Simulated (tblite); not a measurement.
**C₄H₁₂NOSi (charge −1): saddle-point search**

- system: C₄H₁₂NOSi, charge −1, SMILES CC(C)(C)N[SiH-]O
- method: GFN2-xTB saddle search (eigenvector following) and harmonic vibrations, gas phase (tblite 0.8.0)

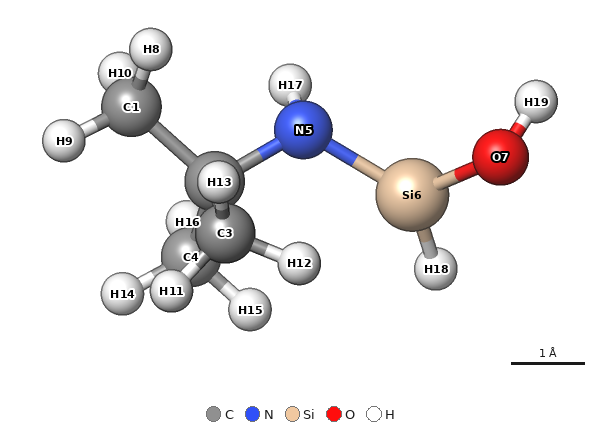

Fig. 1: The structure as given in the input (ball-and-stick view, seen at a tilt; atoms are numbered from 1 in the order of the input).

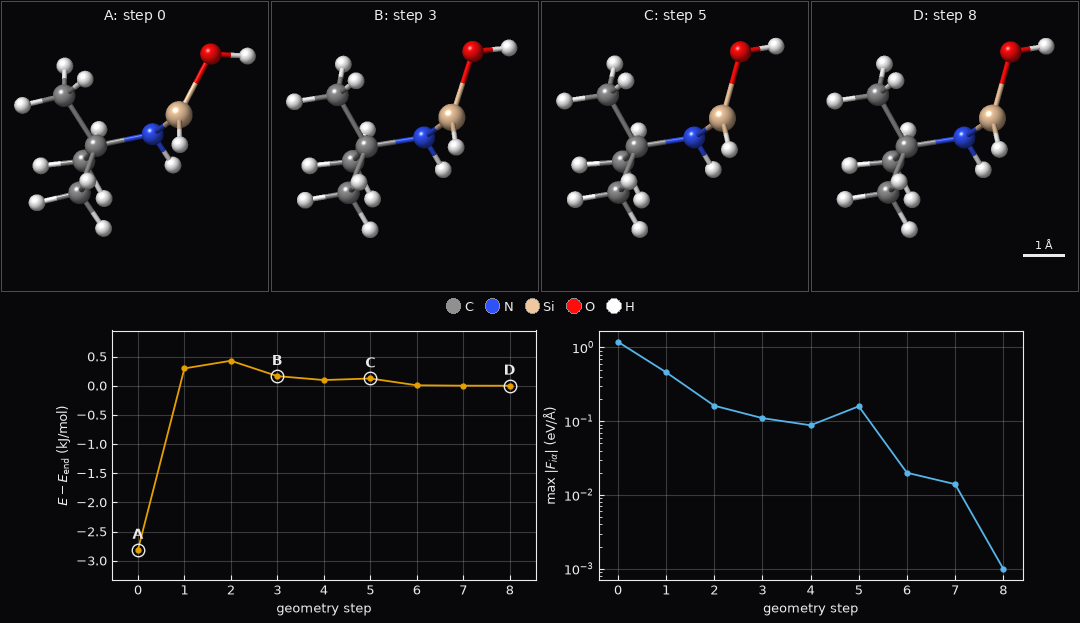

Fig. 2: Frames of the saddle-point search (ball-and-stick view, seen at a tilt) above the curves, on which the letters mark them (steps are counted from 0).

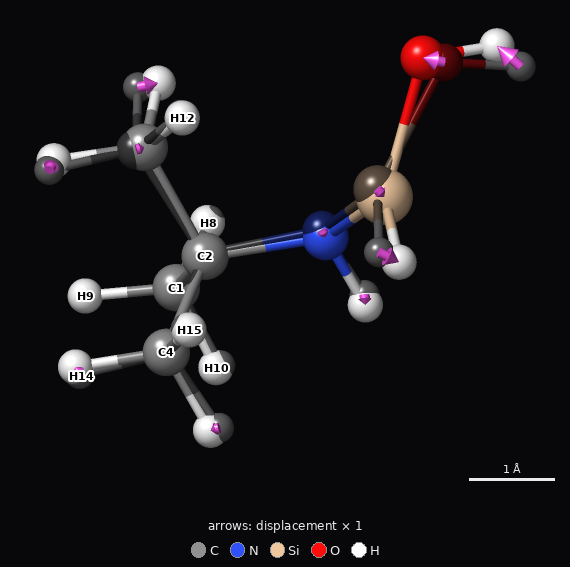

Fig. 3: Start (faint) and end (solid) with the displacements as pink arrows, at true length (ball-and-stick view, seen at a tilt). The two geometries are laid on each other by the best rigid fit. The largest move after the best rigid fit is that of H19, 0.37 Å. Largest moves by element: H 0.37 Å, O 0.26 Å, Si 0.12 Å, C 0.10 Å, N 0.09 Å. Among the contacts that change: Si6–O7 1.698 → 1.709 Å, C3–H12 1.100 → 1.092 Å, C2–N5 1.439 → 1.446 Å, N5–H17 1.018 → 1.012 Å. Over 8 geometry steps the energy rises by 2.81 kJ/mol. The largest force component goes from 1.2 to 0.001 eV/Å. (Atoms are counted from 1 in the order of the input.)

The input that produced these results follows, with the program's output.

### Input
```
{"job": {"xc": "GFN2-xTB", "basis": "xTB", "kind": "saddle"}, "charge": -1, "multiplicity": 1}
C     -1.872038    -0.487032    -0.549446
C     -0.541497    -0.017396     0.062469
C     -0.448912     1.505277     0.003324
C     -0.476289    -0.470021     1.532822
N      0.532396    -0.582754    -0.710939
Si     2.185169    -0.216053    -0.277150
O      3.093839     0.495171    -1.523161
H     -1.883918    -0.249987    -1.611711
H     -2.720137     0.000740    -0.069413
H     -1.982701    -1.566930    -0.439541
H     -1.013673     1.973700     0.807417
H      0.623942     1.729978     0.099338
H     -0.803111     1.877220    -0.955464
H     -1.311638    -0.077073     2.112897
H      0.460270    -0.113896     1.951158
H     -0.483975    -1.558874     1.592596
H      0.344076    -1.577369    -0.814604
H      2.845771    -0.519118     0.935347
H      3.452427    -0.145584    -2.145938
```

The first line tells a small driver script what to run in tblite; the rest is the geometry in Å.

Launch command:
```bash
OMP_NUM_THREADS=1 python <driver script> task.json out
```

### Output
```
step      E/eV     max force
  0    -639.87755   1.3158
  1    -639.84531   0.4645
  2    -639.84395   0.2093
  3    -639.84668   0.1368
  4    -639.84738   0.0880
  5    -639.84710   0.1648
  6    -639.84831   0.0218
  7    -639.84838   0.0156
  8    -639.84839   0.0017
lowest wavenumbers (cm-1): -927.7 65.4 89.8 177.5 204.1 209.4
```

### Trajectory as extended XYZ (Å, eV, eV/Å), 5 of the 9 frames kept, from step=0 to step=8
```
19
Properties=species:S:1:pos:R:3:forces:R:3 step=0 energy=-639.87755
C    -1.8720   -0.4870   -0.5494   -0.0030   0.0030  -0.0010
C    -0.5415   -0.0174    0.0625    0.0110   0.0120  -0.0200
C    -0.4489    1.5053    0.0033   -0.0100   0.0050  -0.0010
C    -0.4763   -0.4700    1.5328    0.0010   0.0170  -0.0080
N     0.5324   -0.5828   -0.7109    0.1390  -0.3840  -0.1480
Si    2.1852   -0.2161   -0.2771   -0.3470   1.1890   0.4440
O     3.0938    0.4952   -1.5232    0.1050  -0.3410  -0.1270
H    -1.8839   -0.2500   -1.6117   -0.0120   0.0040  -0.0080
H    -2.7201    0.0007   -0.0694    0.0000   0.0020   0.0240
H    -1.9827   -1.5669   -0.4395   -0.0140  -0.0010   0.0070
H    -1.0137    1.9737    0.8074   -0.0050   0.0090  -0.0050
H     0.6239    1.7300    0.0993   -0.0220  -0.0140   0.0010
H    -0.8031    1.8772   -0.9555    0.0160  -0.0200  -0.0080
H    -1.3116   -0.0771    2.1129   -0.0160  -0.0090   0.0190
H     0.4603   -0.1139    1.9512    0.0150  -0.0030   0.0090
H    -0.4840   -1.5589    1.5926   -0.0010   0.0000  -0.0120
H     0.3441   -1.5774   -0.8146   -0.0130   0.0020  -0.0010
H     2.8458   -0.5191    0.9353    0.1550  -0.4810  -0.1850
H     3.4524   -0.1456   -2.1459    0.0010   0.0100   0.0200
19
Properties=species:S:1:pos:R:3:forces:R:3 step=2 energy=-639.84395
C    -1.8862   -0.4790   -0.5357    0.0030  -0.0050   0.0040
C    -0.5392   -0.0353    0.0592   -0.0010   0.0000  -0.0030
C    -0.4102    1.4824   -0.0363   -0.0070   0.0190  -0.0090
C    -0.4854   -0.4632    1.5375    0.0020   0.0020   0.0060
N     0.5275   -0.6459   -0.7001   -0.0060  -0.0310   0.0020
Si    2.1894   -0.2992   -0.2824    0.0640   0.1510  -0.1300
O     3.0381    0.6127   -1.4653   -0.0200  -0.1620   0.0280
H    -1.9167   -0.2369   -1.5964    0.0010   0.0000  -0.0080
H    -2.7152    0.0216   -0.0348   -0.0030   0.0010   0.0020
H    -2.0155   -1.5567   -0.4270    0.0010   0.0020   0.0020
H    -1.0253    1.9873    0.7100    0.0280  -0.0170  -0.0390
H     0.6482    1.7126    0.1254   -0.0280  -0.0010  -0.0030
H    -0.6887    1.8255   -1.0324    0.0190  -0.0240   0.0520
H    -1.3066   -0.0384    2.1177    0.0140  -0.0030  -0.0060
H     0.4648   -0.1355    1.9521   -0.0120  -0.0040   0.0000
H    -0.5265   -1.5513    1.6088   -0.0040   0.0200   0.0020
H     0.3364   -1.6395   -0.7576    0.0060   0.0150   0.0020
H     2.8953   -0.6065    0.8983    0.0060  -0.0380   0.0010
H     3.4159    0.0451   -2.1410   -0.0630   0.0740   0.0970
19
Properties=species:S:1:pos:R:3:forces:R:3 step=4 energy=-639.84738
C    -1.8857   -0.4824   -0.5332    0.0010  -0.0030   0.0010
C    -0.5364   -0.0453    0.0612    0.0050   0.0010   0.0070
C    -0.3889    1.4688   -0.0557   -0.0010  -0.0470   0.0250
C    -0.4929   -0.4521    1.5456   -0.0010   0.0050  -0.0140
N     0.5276   -0.6723   -0.6905   -0.0040   0.0080  -0.0030
Si    2.1930   -0.3219   -0.2881    0.0560   0.0060  -0.0040
O     2.9984    0.6816   -1.4182    0.0010  -0.0880   0.0020
H    -1.9099   -0.2523   -1.5969   -0.0010  -0.0020  -0.0020
H    -2.7118    0.0319   -0.0410    0.0010   0.0000  -0.0010
H    -2.0258   -1.5576   -0.4126    0.0020   0.0040   0.0000
H    -1.0131    1.9930    0.6643   -0.0480   0.0270   0.0430
H     0.6636    1.6957    0.1253    0.0520   0.0050   0.0070
H    -0.6400    1.7942   -1.0604   -0.0150   0.0190  -0.0760
H    -1.2972    0.0083    2.1201   -0.0130   0.0110   0.0070
H     0.4679   -0.1486    1.9527    0.0190   0.0080   0.0050
H    -0.5699   -1.5358    1.6352   -0.0020  -0.0210   0.0010
H     0.3399   -1.6661   -0.7298    0.0010  -0.0030  -0.0010
H     2.9155   -0.7085    0.8624   -0.0230   0.0220  -0.0510
H     3.3657    0.1694   -2.1406   -0.0300   0.0470   0.0540
19
Properties=species:S:1:pos:R:3:forces:R:3 step=6 energy=-639.84831
C    -1.8866   -0.4840   -0.5287    0.0000  -0.0010   0.0000
C    -0.5358   -0.0456    0.0611    0.0000   0.0010   0.0020
C    -0.3898    1.4682   -0.0601   -0.0010   0.0060   0.0010
C    -0.4880   -0.4479    1.5463   -0.0010   0.0010  -0.0010
N     0.5256   -0.6728   -0.6941    0.0000   0.0010   0.0000
Si    2.1930   -0.3324   -0.2893    0.0100   0.0010   0.0010
O     2.9973    0.6892   -1.3989    0.0030  -0.0200  -0.0040
H    -1.9144   -0.2558   -1.5928    0.0000   0.0000   0.0000
H    -2.7116    0.0305   -0.0349    0.0000   0.0000   0.0000
H    -2.0254   -1.5589   -0.4058    0.0000   0.0000   0.0000
H    -1.0421    1.9945    0.6368    0.0070  -0.0040  -0.0070
H     0.6564    1.7029    0.1511   -0.0070  -0.0010  -0.0030
H    -0.6108    1.7849   -1.0774    0.0000   0.0000   0.0070
H    -1.2854    0.0222    2.1234    0.0000   0.0010   0.0000
H     0.4784   -0.1504    1.9465    0.0010   0.0010   0.0000
H    -0.5736   -1.5311    1.6405    0.0000  -0.0010   0.0010
H     0.3354   -1.6660   -0.7371    0.0000   0.0000   0.0000
H     2.9194   -0.7417    0.8485   -0.0050   0.0040  -0.0110
H     3.3580    0.1940   -2.1351   -0.0090   0.0130   0.0150
19
Properties=species:S:1:pos:R:3:forces:R:3 step=8 energy=-639.84839
C    -1.8869   -0.4854   -0.5277    0.0000   0.0000   0.0000
C    -0.5357   -0.0463    0.0605    0.0000   0.0000   0.0000
C    -0.3885    1.4672   -0.0644    0.0000   0.0010   0.0000
C    -0.4874   -0.4449    1.5466    0.0000   0.0000   0.0000
N     0.5251   -0.6751   -0.6947    0.0000   0.0000   0.0000
Si    2.1930   -0.3389   -0.2882    0.0000   0.0000   0.0000
O     2.9950    0.6979   -1.3842    0.0010  -0.0010  -0.0010
H    -1.9145   -0.2611   -1.5925    0.0000   0.0000   0.0000
H    -2.7115    0.0317   -0.0357    0.0000   0.0000   0.0000
H    -2.0268   -1.5597   -0.4008    0.0000   0.0000   0.0000
H    -1.0360    1.9957    0.6349    0.0010  -0.0010  -0.0010
H     0.6587    1.7013    0.1407   -0.0010   0.0000   0.0000
H    -0.6148    1.7825   -1.0809    0.0000   0.0000   0.0010
H    -1.2833    0.0285    2.1231    0.0000   0.0000   0.0000
H     0.4801   -0.1481    1.9448    0.0000   0.0000   0.0000
H    -0.5750   -1.5278    1.6438    0.0000   0.0000   0.0000
H     0.3338   -1.6680   -0.7382    0.0000   0.0000   0.0000
H     2.9216   -0.7642    0.8417    0.0000   0.0000   0.0000
H     3.3531    0.2145   -2.1290   -0.0010   0.0010   0.0010
```

### Key numbers

- outcome: converged
- total energy: −639.8484 eV
- point group: C1
- hardware: 1 CPU thread, shared host
- wall time: 4.9 s
- peak memory: 0.2 GiB

Hardware: one thread of Arm Neoverse V1. The machine was shared with other jobs.
